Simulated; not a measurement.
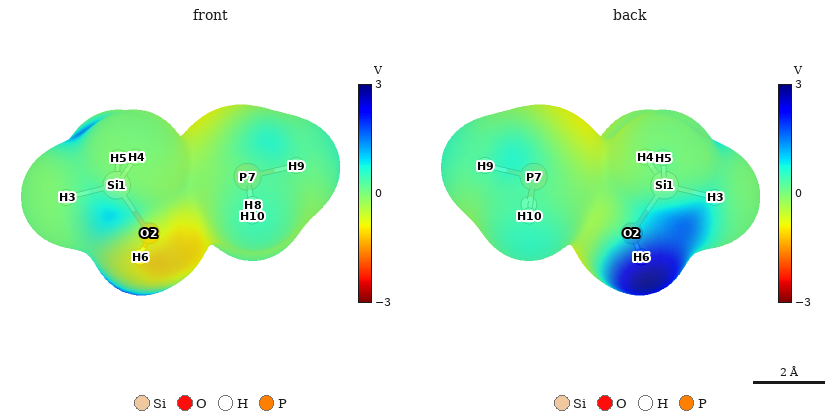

H4OSi···PH3 (SMILES [SiH3]O.P). The molecular electrostatic potential painted on the density surface at 0.002 e/bohr³, seen from the front and from behind; the colour scale runs from red (negative) to blue (positive).

Geometry: PBE0-D4/def2-TZVP.

The calculation used RKS PBE0-D4/def2-TZVPPD.

The calculation's input:

```
crystal:
  periodic: [false, false, false]
  atoms:
    - {symbol: Si, position_ang: [0.264992, 0.320997, -1.717624]}
    - {symbol: O, position_ang: [-1.091345, 0.070967, -0.806896]}
    - {symbol: H, position_ang: [-0.098028, 0.604377, -3.134550]}
    - {symbol: H, position_ang: [0.944797, 1.495489, -1.128539]}
    - {symbol: H, position_ang: [1.168661, -0.859866, -1.701767]}
    - {symbol: H, position_ang: [-1.691878, -0.618078, -1.093231]}
    - {symbol: P, position_ang: [0.527501, -0.261145, 1.984015]}
    - {symbol: H, position_ang: [-0.373606, 0.820076, 2.150902]}
    - {symbol: H, position_ang: [0.842294, -0.331674, 3.368189]}
    - {symbol: H, position_ang: [-0.493387, -1.241042, 2.079502]}
basis:
  gaussian: {orbitals: "def2-TZVPPD.json"}
hamiltonian: {xc: pbe0, dispersion: d4}
output: {orbitals: {seedname: orbitals}}
```

Launched as:

```sh
dft run in.yaml --threads 4 --pin off --events-out ev --progress --plain --max-ram 9574MiB
```

Q: Which sites attract a positive test charge, and which a negative one?

A: A positive charge is drawn to the negative regions and a negative charge to the positive ones. The most negative region (about −1.1 V) lies over O2, the most positive (about +2.7 V) over H6. O2 is a likely acceptor of a hydrogen bond.

Run time: the PBE0-D4/def2-TZVPPD run behind this (10 atoms in its input) took 2.4 s of wall time on 4 threads of Arm Neoverse V2. The host was shared, and the program was a development build.
